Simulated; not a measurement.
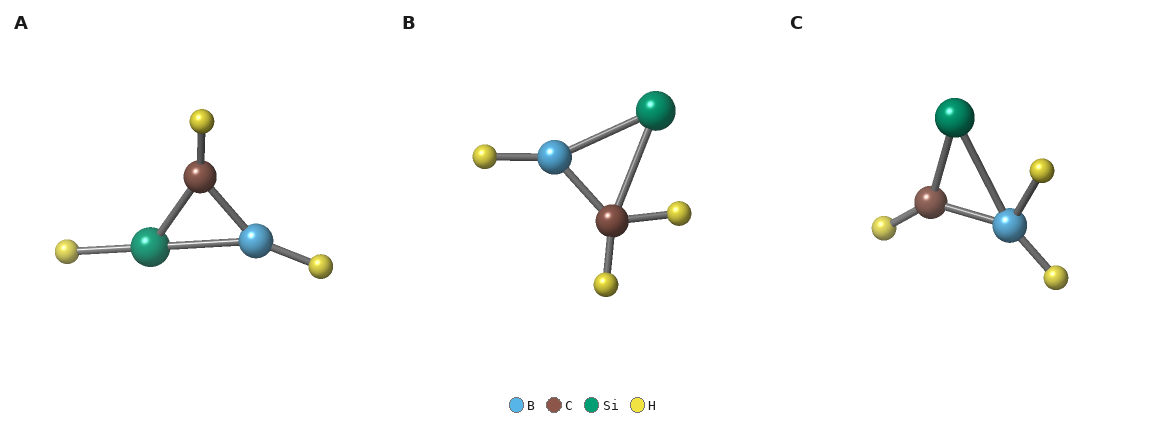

3 stationary structures of one formula. Geometries: PBE0-D4/def2-TZVP. Electronic energies: RHF-CCSD(T) (frozen core)/def2-TZVPP, without zero-point energy. No frequency run is at hand to confirm each as a minimum.

Which is lowest in energy, and by how much?

C is lowest (Cs); A lies 22.9 kcal/mol above it (Cs), B lies 24.2 kcal/mol above it (Cs).

Time and hardware: 3 timed runs behind this (CCSD(T)/def2-TZVPP; inputs of 6 atoms) took 7.5 to 8 s of wall time each, on 2 threads of Arm Neoverse V1. The hosts were shared, so the times are rough. The program was a development build.
